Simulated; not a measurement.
# TiSe2 monolayer (2H): modes against biaxial strain in the plane of the sheet, part 2 of 2

Wanted: the shifts of the zone-centre modes of TiSe2 monolayer (2H) with strain.

DFT PBE, scalar-relativistic, plane waves, PAW; PAW set soft_1.

So far. Step 4 (Tight relaxation): The largest force component left is 0.34 meV/Å, within the tolerances set.

## (5) Zone-centre response at rest

The force constants come from the linear response of the density to a displacement.

The modes at rest are the reference of the series.

Input file input.yaml:

```yaml
crystal:
  lattice:
    - [3.4935676251, 0.0, 0.0]
    - [-1.7467838126, 3.0255183131, 0.0]
    - [0.0, 0.0, 30.46]
  atoms:
    - { symbol: Ti, position: [0.3333333333, 0.6666666667, 0.3282994091] }
    - { symbol: Se, position: [0.6666666667, 0.3333333333, 0.3814392028] }
    - { symbol: Se, position: [0.6666666667, 0.3333333333, 0.2751596153] }
  periodic: [true, true, false]
kpoints:
  mp_grid: { grid: [9, 9, 1] }
hamiltonian:
  xc: pbe
  pseudopotentials: { kind: paw, paw: { folder: soft_1 } }
scf:
  occupations: { method: fixed }
output:
  eigenvalues: true
phonons:
  method: dfpt
```

The run is started by

```console
> dft run input.yaml --threads 4 --pin off --max-ram 16384MiB --backend cpu --events-out ev --progress --plain --runs-dir out
```

Numbers of over 12 decimals in the logs are rounded to 6 here.

Log:

```text
Warning: crystal.symmetry: narrowed to the stabiliser of the run's FFT grids — unitary ops 12 → 6. A phonons.method: dfpt run fills in the rows of the dynamical matrix that it does not solve by its symmetry operations, which is exact only for operations that map its FFT grids onto themselves: filled in by any other, the frequencies could depend on the order in which like atoms are typed, or, by more than the grids' own error, on where the crystal sits among the grids' points. Excluded: 6 operations. The run can therefore solve more perturbations, solve them on more k-points, or both, and cost more. [rest of the remark cut]
[...]
Crystal: 3 atoms, lattice volume = 321.958 Å³
Basis set: ecut = 420 eV, 6251 PW (Γ), exchange–correlation on 48×48×432 points (8 copies of the dense FFT grid, shifted against one another)
Bands: 27, of which v1, the nominal top of the filled ones, is band 22 counted from 1 (21 counted from 0)
Symmetry: 12 space group operations
k-points: 25 of 81 (irreducible under 2 space group operations, time reversal used)
[...]
SCF iter   1: F=—  HF=-13441.308217 eV  |F-HF|=—  |Δ(HF+E_count)|=         —  Δρ=2.27e-2  dr2=2.01e0  ethr=3.10e-3  ⟨swp⟩=6.1  Hψ=2824  notcnv=0  defer=52
[...]
SCF iter  12: F=-13440.854217 eV  HF=-13440.854217 eV  |F-HF|=2.36e-11  |Δ(HF+E_count)|=   1.10e-9  Δρ=6.31e-8  dr2=6.54e-11  ethr=1.00e-12  ⟨swp⟩=21.6  Hψ=5905  notcnv=0
SCF 1 converged in 12 iterations: F = -13440.854217 eV  dr2 = 6.54e-11
[...]
DFPT response loops at Γ: preconditioner auto → none (the input reference at scf.mixing.eps_inf says where Resta's filter doesn't serve); β = 0.50; Broyden in place of MSR1
SCF converged after 12 iterations
Free energy (F): -13440.854217 eV
[...]
Internal energy: -13440.854217 eV  (E = F + TS)
E sigma→0 (E₀):  -13440.854217 eV
Fermi energy:    -6.172241 eV
[...]
--- Band table (eV; the first three rows and the last of 25) ---
  k-point 0: bands = [... 18 lower, -7.0344, -6.7384, -6.1722, -6.1722, -4.6847, -3.0483, -3.0483, -2.8624, ... 1 higher]
  k-point 1: bands = [... 18 lower, -6.9972, -6.9648, -6.3834, -6.2252, -4.7950, -3.3300, -3.2210, -3.0461, ... 1 higher]
  k-point 2: bands = [... 18 lower, -7.7523, -6.8253, -6.7913, -6.4359, -5.1663, -3.4981, -3.4225, -3.3419, ... 1 higher]
  k-point 24: bands = [... 18 lower, -8.8421, -7.8179, -7.6396, -6.4674, -5.3232, -3.6824, -3.6004, -3.1229, ... 1 higher]
--- Phonons (Γ-DFPT): 6 representative perturbations + reference, on 25 of 81 k-points (Σ response iterations 29) ---
  ASR residual: 5.606e-5 → 0.000e0 eV/Å²; symmetrization residual: 1.546e-5 eV/Å²
  The last average, over the group as it would stand without the narrowing to the FFT grids, took up to 9.246e-7 eV/Å² of the zone centre's force constants
  ASR residual per site (eV/Å²): 4.20e-5 5.61e-5 5.02e-5
  Γ frequencies (cm⁻¹): 0.00 0.00 0.00 63.26 63.26 211.88 224.67 224.67 295.63
  non-analytic LO–TO correction: not included (Born effective charges unavailable; polar crystals: no LO–TO splitting at Γ)
```

The job ended after 53 s (4 threads of Arm Neoverse V1, shared host; peak memory 1.2 GiB; 3.3 min of CPU time).

Reading the cycles: dr2 is the Hartree energy of the density residual (eV), the measure of convergence; HF is the Harris–Foulkes estimate of the energy, which meets the free energy F at convergence.

This step gave:

| Item | Value |
| --- | --- |
| sum-rule residual before enforcement | 5.61e-5 eV/Å² |
| point group | -6m2 |
| highest optical mode at the zone centre (no LO-TO term) | 295.6 cm⁻¹ |
| lowest optical zone-centre mode | 63.26 cm⁻¹ |

Without the LO-TO term. Patterns of degenerate modes are one choice out of their space. Modes at Γ, with each element's share of the kinetic energy:

```tsv
mode	frequency (cm⁻¹)	symmetry	Ti %	Se %
1	0.0	acoustic	23	77
2	0.0	acoustic	23	77
3	0.0	acoustic	23	77
4	63.3	E''	0	100
5	63.3	E''	0	100
6	211.9	A1'	0	100
7	224.7	E'	77	23
8	224.7	E'	77	23
9	295.6	A2''	77	23
```

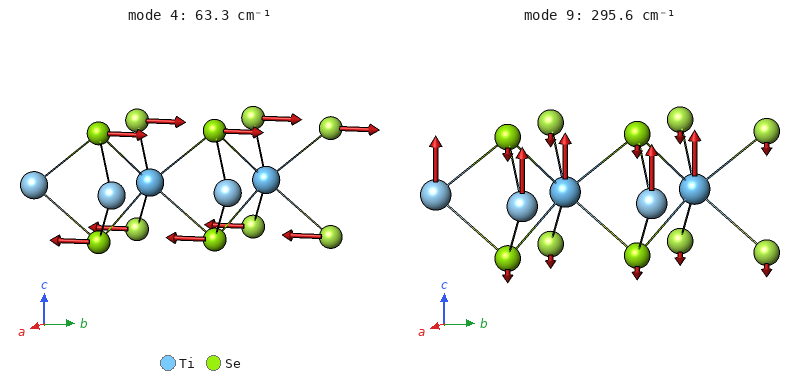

Displacement patterns of modes 4 and 9 at Γ; arrows are exaggerated. 1×2×1 cells are drawn. Some periodic images of atoms are drawn too.

Before it was imposed, the acoustic sum rule was missed by 5.6e-5 eV/Å². Small misses are needed for a sound result but don't prove that mesh and cutoff are converged. The lowest optical mode is real, 63.3 cm⁻¹.

## (6) A member of the series: biaxial strain of +5 % in the plane of the sheet

The cell takes a biaxial strain of +5 % in the plane of the sheet. The cell is held, and the atoms relax in it.

Input file input.yaml:

```yaml
crystal:
  lattice:
    - [3.6682460064, 0.0, 0.0]
    - [-1.8341230032, 3.1767942288, 0.0]
    - [0.0, 0.0, 30.46]
  atoms:
    - { symbol: Ti, position: [0.3333333333, 0.6666666667, 0.3282994091] }
    - { symbol: Se, position: [0.6666666667, 0.3333333333, 0.3803762915] }
    - { symbol: Se, position: [0.6666666667, 0.3333333333, 0.2762225267] }
  periodic: [true, true, false]
kpoints:
  mp_grid: { grid: [9, 9, 1] }
hamiltonian:
  xc: pbe
  pseudopotentials: { kind: paw, paw: { folder: soft_1 } }
scf:
  occupations: { method: gaussian, width: 0.02 }
output:
  forces: true
  stress: true
  eigenvalues: true
relax:
  adjacent_minimum: "off"
  f_tol: 0.001
  max_steps: 60
```

Log:

```text
[...]
--- Relaxed structure (4 steps of the walk, 3 accepted, 0 SCFs on fresh bases) ---
  F+E_penalty+E_count = -13440.70475835 eV   max|allowed force component| = 9.441e-4 eV/Å
  cell:  # Å, volume = 354.9584 Å³
    - [3.668246, 0.0, 0.0]
    - [-1.834123, 3.176794, 0.0]
    - [0.0, 0.0, 30.46]
  atoms:
    - { symbol: Ti, position: [0.333333, 0.666667, 0.328299] }
    - { symbol: Se, position: [0.666667, 0.333333, 0.380131] }
    - { symbol: Se, position: [0.666667, 0.333333, 0.276468] }
[key lines of the parts left out:]
SCF converged after 5 iterations
Free energy (F): -13440.704758 eV
Fermi energy:    -5.878226 eV
P = ½ c Tr σ = -4.0974 N/m
```

Run time: 14 s. Hardware: 4 threads; peak memory 0.66 GiB; 54 s of CPU time.

Step by step:

```tsv
step	energy less that of the first step (eV)	largest force component (eV/Å)
1	0.0000	0.0903
2	0.0022	0.1901
3	-0.0007	0.0010
4	-0.0007	0.0009
```

Relaxation step 2 was tried and not accepted.

Forces are held to the 12 operations that the run works with; a distortion that breaks them can't arise in this run.

The relaxed structure:

```cif
data_structure
_symmetry_space_group_name_H-M 'P 1'
_symmetry_Int_Tables_number 1
_cell_length_a 3.6682
_cell_length_b 3.6682
_cell_length_c 30.4600
_cell_angle_alpha 90.000
_cell_angle_beta 90.000
_cell_angle_gamma 120.000
_cell_volume 354.96
loop_
_atom_site_label
_atom_site_type_symbol
_atom_site_fract_x
_atom_site_fract_y
_atom_site_fract_z
_atom_site_occupancy
Ti1 Ti 0.33333 0.66667 0.32830 1
Se2 Se 0.66667 0.33333 0.38013 1
Se3 Se 0.66667 0.33333 0.27647 1
```

This step gave:

* gap on the k-mesh: 0.5521 eV
* area per atom: 3.884 Å²

The largest force component left is 0.94 meV/Å.

## (7) Zone-centre modes of the member: biaxial strain of +5 % in the plane of the sheet

The zone-centre modes follow for biaxial strain of +5 % in the plane of the sheet.

input.yaml, the sections that differ from step 6:

```yaml
crystal:
  lattice:
    - [3.6682460064, 0.0, 0.0]
    - [-1.8341230032, 3.1767942288, 0.0]
    - [0.0, 0.0, 30.46]
  atoms:
    - { symbol: Ti, position: [0.3333333333, 0.6666666667, 0.3282994091] }
    - { symbol: Se, position: [0.6666666667, 0.3333333333, 0.38013066] }
    - { symbol: Se, position: [0.6666666667, 0.3333333333, 0.2764681582] }
  periodic: [true, true, false]
scf:
  occupations: { method: fixed }
output:
  eigenvalues: true
phonons:
  method: dfpt
# kpoints, hamiltonian: as in step 6
# relax: removed
```

Log:

```text
[...]
Crystal: 3 atoms, lattice volume = 354.958 Å³
Basis set: ecut = 420 eV, 6941 PW (Γ), exchange–correlation on 50×50×432 points (8 copies of the dense FFT grid, shifted against one another)
Bands: 27, of which v1, the nominal top of the filled ones, is band 22 counted from 1 (21 counted from 0)
Symmetry: 12 space group operations
k-points: 25 of 81 (irreducible under 2 space group operations, time reversal used)
[...]
SCF iter   1: F=—  HF=-13441.208286 eV  |F-HF|=—  |Δ(HF+E_count)|=         —  Δρ=2.51e-2  dr2=2.99e0  ethr=3.10e-3  ⟨swp⟩=6.0  Hψ=2757  notcnv=0  defer=66
[...]
SCF iter  14: F=-13440.704758 eV  HF=-13440.704758 eV  |F-HF|=1.53e-10  |Δ(HF+E_count)|=  6.97e-10  Δρ=8.56e-8  dr2=8.94e-11  ethr=1.00e-12  ⟨swp⟩=18.9  Hψ=5919  notcnv=0
SCF 1 converged in 14 iterations: F = -13440.704758 eV  dr2 = 8.94e-11
[...]
SCF converged after 14 iterations
Free energy (F): -13440.704758 eV
[...]
Internal energy: -13440.704758 eV  (E = F + TS)
E sigma→0 (E₀):  -13440.704758 eV
Fermi energy:    -6.154265 eV
[...]
--- Band table (eV; the first three rows and the last of 25) ---
  k-point 0: bands = [... 18 lower, -7.4540, -6.5643, -6.5643, -6.4051, -4.7368, -3.5468, -3.5468, -3.3378, ... 1 higher]
  k-point 1: bands = [... 18 lower, -7.3973, -7.0086, -6.7385, -6.2126, -4.8836, -3.7724, -3.5772, -3.5013, ... 1 higher]
  k-point 2: bands = [... 18 lower, -7.7559, -7.2522, -7.1088, -6.2604, -5.2656, -3.8526, -3.7898, -3.7638, ... 1 higher]
  k-point 24: bands = [... 18 lower, -8.7414, -7.8268, -7.8063, -6.3574, -5.5419, -4.2306, -3.9343, -3.5134, ... 1 higher]
[...]
ASR residual: 1.301e-4 → 0.000e0 eV/Å²; symmetrization residual: 1.412e-5 eV/Å²
[...]
ASR residual per site (eV/Å²): 1.30e-4 1.00e-4 1.04e-4
  Γ frequencies (cm⁻¹): -8.24 -8.24 0.00 0.00 0.00 205.91 217.86 217.86 249.75
[...]
```

The job ended after 69 s (4 threads; peak memory 1.3 GiB; 4.3 min of CPU time).

Numbers from this step:

* sum-rule residual before enforcement: 1.30e-4 eV/Å²
* highest optical mode at the zone centre (no LO-TO term): 249.8 cm⁻¹
* lowest optical zone-centre mode: -8.24 cm⁻¹

Without the LO-TO term. Patterns of degenerate modes are one choice out of their space. Modes at Γ, with each element's share of the kinetic energy (negative means imaginary):

```tsv
mode	frequency (cm⁻¹)	symmetry	Ti %	Se %
1	-8.2	E''	0	100
2	-8.2	E''	0	100
3	0.0	acoustic	23	77
4	0.0	acoustic	23	77
5	0.0	acoustic	23	77
6	205.9	A1'	0	100
7	217.9	E'	77	23
8	217.9	E'	77	23
9	249.8	A2''	77	23
```

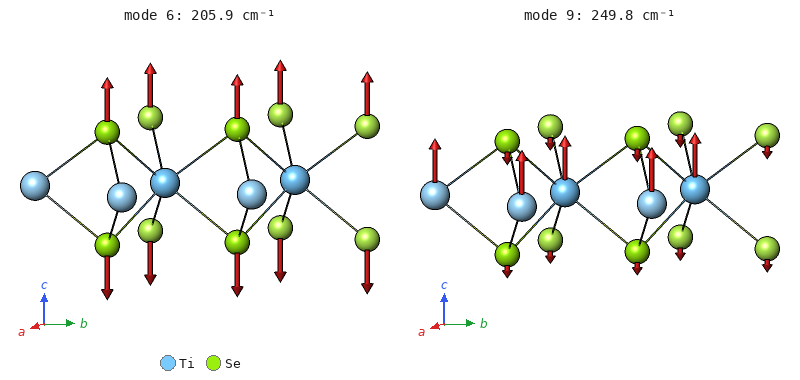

Displacement patterns of modes 6 and 9 at Γ; arrows are exaggerated. 1×2×1 cells are drawn. Some periodic images of atoms are drawn too.

The lowest optical mode is slightly imaginary, 8.2i cm⁻¹, too near zero to call, and the highest lies at 249.8 cm⁻¹.

For the highest optical mode at the zone centre (no LO-TO term), step 5 gave 296 cm⁻¹; this run, with strain 5 %, gives 250 cm⁻¹ (-16 %).

## (8) Relaxation of a member: biaxial strain of -3 % in the plane of the sheet

The cell takes a biaxial strain of -3 % in the plane of the sheet. The cell is held, and the atoms relax in it.

Input file input.yaml:

```yaml
crystal:
  lattice:
    - [3.3887605963, 0.0, 0.0]
    - [-1.6943802982, 2.9347527637, 0.0]
    - [0.0, 0.0, 30.46]
  atoms:
    - { symbol: Ti, position: [0.3333333333, 0.6666666667, 0.3282994091] }
    - { symbol: Se, position: [0.6666666667, 0.3333333333, 0.3820129252] }
    - { symbol: Se, position: [0.6666666667, 0.3333333333, 0.274585893] }
  periodic: [true, true, false]
kpoints:
  mp_grid: { grid: [9, 9, 1] }
hamiltonian:
  xc: pbe
  pseudopotentials: { kind: paw, paw: { folder: soft_1 } }
scf:
  occupations: { method: gaussian, width: 0.02 }
output:
  forces: true
  stress: true
  eigenvalues: true
relax:
  adjacent_minimum: "off"
  f_tol: 0.001
  max_steps: 60
```

Log:

```text
[...]
Crystal: 3 atoms, lattice volume = 302.930 Å³
Basis set: ecut = 420 eV, 5957 PW (Γ), exchange–correlation on 48×48×432 points (8 copies of the dense FFT grid, shifted against one another)
Bands: 27, of which v1, the nominal top of the filled ones, is band 22 counted from 1 (21 counted from 0)
Symmetry: 12 space group operations
[...]
--- Relaxed structure (5 steps of the walk, 4 accepted, 0 SCFs on fresh bases) ---
  F+E_penalty+E_count = -13440.79076996 eV   max|allowed force component| = 4.810e-6 eV/Å
  cell:  # Å, volume = 302.9300 Å³
    - [3.388761, 2.8867473815799885e-11, 0.0]
    - [-1.694380, 2.934753, 0.0]
    - [0.0, 0.0, 30.46]
  atoms:
    - { symbol: Ti, position: [0.333333, 0.666667, 0.3282994091] }
    - { symbol: Se, position: [0.666667, 0.333333, 0.382311] }
    - { symbol: Se, position: [0.666667, 0.333333, 0.274288] }
[key lines of the parts left out:]
SCF converged after 4 iterations
Free energy (F): -13440.790770 eV
Fermi energy:    -5.680654 eV
P = ½ c Tr σ = 3.4127 N/m
```

It took 12 s on 4 threads; peak memory 0.6 GiB; 45 s of CPU time.

The steps of the relaxation:

```tsv
step	energy less that of the first step (eV)	largest force component (eV/Å)
1	0.0000	0.1239
2	0.0000	0.1235
3	-0.0011	0.0012
4	-0.0011	0.0013
5	-0.0011	0.0000
```

Relaxation step 2 was tried and not accepted.

Forces are held to the 12 operations that the run works with; a distortion that breaks them can't arise in this run.

Final coordinates:

```xyz
3
Lattice="3.3888 0.0000 0.0000 -1.6944 2.9348 0.0000 0.0000 0.0000 30.4600" Properties=species:S:1:pos:R:3
Ti    0.0000    1.9565   10.0000
Se    1.6944    0.9783   11.6452
Se    1.6944    0.9783    8.3548
```

Numbers from this step:

* gap on the k-mesh: 0.3289 eV
* area per atom: 3.315 Å²

The largest force component left is 0.0048 meV/Å.

## (9) Zone-centre modes of the member: biaxial strain of -3 % in the plane of the sheet

The zone-centre modes follow for biaxial strain of -3 % in the plane of the sheet.

input.yaml, the sections that differ from step 8:

```yaml
crystal:
  lattice:
    - [3.3887605963, 0.0, 0.0]
    - [-1.6943802982, 2.9347527637, 0.0]
    - [0.0, 0.0, 30.46]
  atoms:
    - { symbol: Ti, position: [0.3333333333, 0.6666666667, 0.3282994091] }
    - { symbol: Se, position: [0.6666666667, 0.3333333333, 0.3823110664] }
    - { symbol: Se, position: [0.6666666667, 0.3333333333, 0.2742877518] }
  periodic: [true, true, false]
scf:
  occupations: { method: fixed }
output:
  eigenvalues: true
phonons:
  method: dfpt
# kpoints, hamiltonian: as in step 8
# relax: removed
```

Log:

```text
[...]
Crystal: 3 atoms, lattice volume = 302.930 Å³
Basis set: ecut = 420 eV, 5957 PW (Γ), exchange–correlation on 48×48×432 points (8 copies of the dense FFT grid, shifted against one another)
Bands: 27, of which v1, the nominal top of the filled ones, is band 22 counted from 1 (21 counted from 0)
Symmetry: 12 space group operations
[...]
k-point 2: bands = [... 18 lower, -7.7380, -6.5736, -6.5044, -6.4346, -5.0908, -3.3215, -3.1102, -3.0345, ... 1 higher]
  k-point 24: bands = [... 18 lower, -8.7753, -7.8042, -7.5099, -6.5017, -5.1386, -3.4110, -3.2556, -2.8600, ... 1 higher]
[...]
ASR residual: 1.708e-4 → 0.000e0 eV/Å²; symmetrization residual: 1.894e-5 eV/Å²
[...]
ASR residual per site (eV/Å²): 1.71e-4 1.08e-4 1.08e-4
  Γ frequencies (cm⁻¹): 0.00 0.00 0.00 75.56 75.56 210.20 210.20 215.56 318.75
[...]
[key lines of the parts left out:]
SCF converged after 12 iterations
Free energy (F): -13440.790770 eV
Fermi energy:    -5.844446 eV
```

The job ended after 47 s (4 threads; peak memory 1.2 GiB).

Numbers from this step:

```yaml
sum_rule_residual_before_enforcement: 1.71e-4 eV/Å²
highest_optical_mode_at_the_zone_centre_no_lo_to_term: 318.8 cm⁻¹
lowest_optical_zone_centre_mode: 75.56 cm⁻¹
```

Without the LO-TO term. Patterns of degenerate modes are one choice out of their space. Modes at Γ, with each element's share of the kinetic energy:

```tsv
mode	frequency (cm⁻¹)	symmetry	Ti %	Se %
1	0.0	acoustic	23	77
2	0.0	acoustic	23	77
3	0.0	acoustic	23	77
4	75.6	E''	0	100
5	75.6	E''	0	100
6	210.2	E'	77	23
7	210.2	E'	77	23
8	215.6	A1'	0	100
9	318.8	A2''	77	23
```

The lowest optical mode is real, 75.6 cm⁻¹, and the highest lies at 318.8 cm⁻¹.

For the highest optical mode at the zone centre (no LO-TO term), step 5 gave 296 cm⁻¹; this run, with strain -3 %, gives 319 cm⁻¹ (+8 %).

## (10) All members side by side

The members are set side by side, also those not shown above.

Energies are extrapolated to zero smearing, and E0 is that at rest; the cell is clamped and the atoms are relaxed. State of the crystal along the series:

```tsv
strain (%)	E - E0 (meV/atom)	gap on mesh (eV)
-3	21.15	0.3289
-2	9.194	0.4296
-1	2.248	0.5237
0	0	0.6113
1	2.166	0.6359
2	8.475	0.6239
3	18.68	0.6051
4	32.53	0.5806
5	49.82	0.5521
```

Optical modes are counted from below at rest and tracked from member to member by their patterns, and modes that stay within 0.3 cm⁻¹ of each other stand once; labels, where given, are those at rest; the cell is clamped and the atoms are relaxed. Optical modes along the series:

```tsv
strain (%)	optical mode 1 E'' (cm⁻¹)	optical mode 2 A1' (cm⁻¹)	optical mode 3 E' (cm⁻¹)	optical mode 4 A2'' (cm⁻¹)
-3	75.56	215.6	210.2	318.8
-2	72.26	214.3	218.1	311.5
-1	68.18	213.1	222.5	303.8
0	63.26	211.9	224.7	295.6
1	57.36	210.7	225.3	287.1
2	50.22	209.5	224.7	278.3
3	41.27	208.3	223.1	269.1
4	28.94	207.1	220.8	259.6
5	-8.24	205.9	217.9	249.8
```

Value and slope at zero strain of a cubic (a lower polynomial where under five rows exist) through the rows within 2 % of rest. Slopes at rest:

```tsv
mode	frequency (cm⁻¹)	shift per percent of strain (cm⁻¹)
optical mode 2 A1'	211.9	-1.23
optical mode 3 E'	224.7	1.31
optical mode 4 A2''	295.6	-8.31
```

## (11) Summary of results

```
members                                                          : 9
highest optical mode at the zone centre (no LO-TO term), at rest : 295.6 cm⁻¹
optical mode 2 A1', shift per percent                            : -1.23 cm⁻¹
optical mode 3 E', shift per percent                             : 1.31 cm⁻¹
optical mode 4 A2'', shift per percent                           : -8.31 cm⁻¹
```

What this shows: Within 2 % of rest optical mode 3 E' bends away from a straight line, so a single slope holds only near rest. The fastest shift in the table of slopes is -8.3 cm⁻¹ for each percent (optical mode 4 A2''). These are harmonic frequencies at zero temperature: anharmonic shifts, linewidths and thermal expansion are left out. The starting cell was built on a prototype and not taken from a measurement. Only the zone centre was solved, so an instability at another wavevector cannot show here. In a sheet the LO-TO splitting vanishes at the zone centre, so no such term is missing here.

[Logs are printed without paths, hosts, clocks, repeated set-up lines and the standing remarks that a program may print on its own settings, such as how far it seeks lower states.]

[Hosts, paths, dates, database ids (printed as entryN), source tags and the programs' standing remarks are cut or masked in the printed files.]
